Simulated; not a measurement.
```sh
dft run in.yaml --threads 4 --pin off --events-out ev --progress --plain --max-ram 9574MiB
```

```yaml
crystal:
  periodic: [false, false, false]
  atoms:
    - {symbol: H, position_ang: [1.399764, 1.625013, -1.620512]}
    - {symbol: S, position_ang: [1.679123, -0.077099, -0.539435]}
    - {symbol: C, position_ang: [0.116825, -0.024915, -0.029535]}
    - {symbol: Si, position_ang: [-0.590196, -1.349364, 1.146664]}
    - {symbol: O, position_ang: [-0.760507, 0.893154, -0.360269]}
    - {symbol: H, position_ang: [-0.361632, 1.564439, -0.965174]}
    - {symbol: F, position_ang: [0.831978, 2.344488, -1.921223]}
    - {symbol: H, position_ang: [-1.010341, -0.663141, 2.393230]}
    - {symbol: H, position_ang: [0.463369, -2.350829, 1.411137]}
    - {symbol: H, position_ang: [-1.768484, -1.961847, 0.485217]}
basis:
  gaussian: {orbitals: def2-TZVPP}
hamiltonian: {xc: {name: r2SCAN0}, dispersion: d4}
```

What structure does this define?

The species is CH5FOSSi. Judged by distances it falls into 2 fragments: HF, CH4OSSi. Coordination: 1 C trigonal planar; 1 Si tetrahedral; 1 O bent.

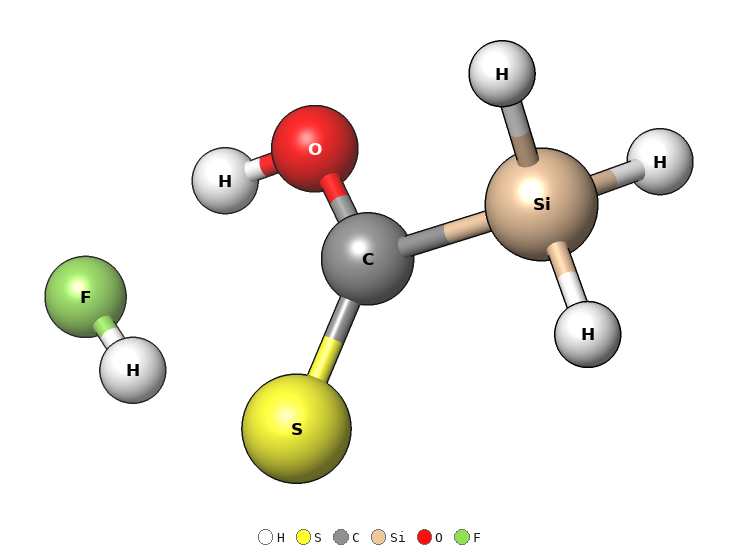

Time and hardware: the r2SCAN0-D4/def2-TZVPP run behind this (10 atoms in its input) took 5.5 s (wall time) on 4 threads of Arm Neoverse V1. The host was shared with other jobs. The program was a development build.
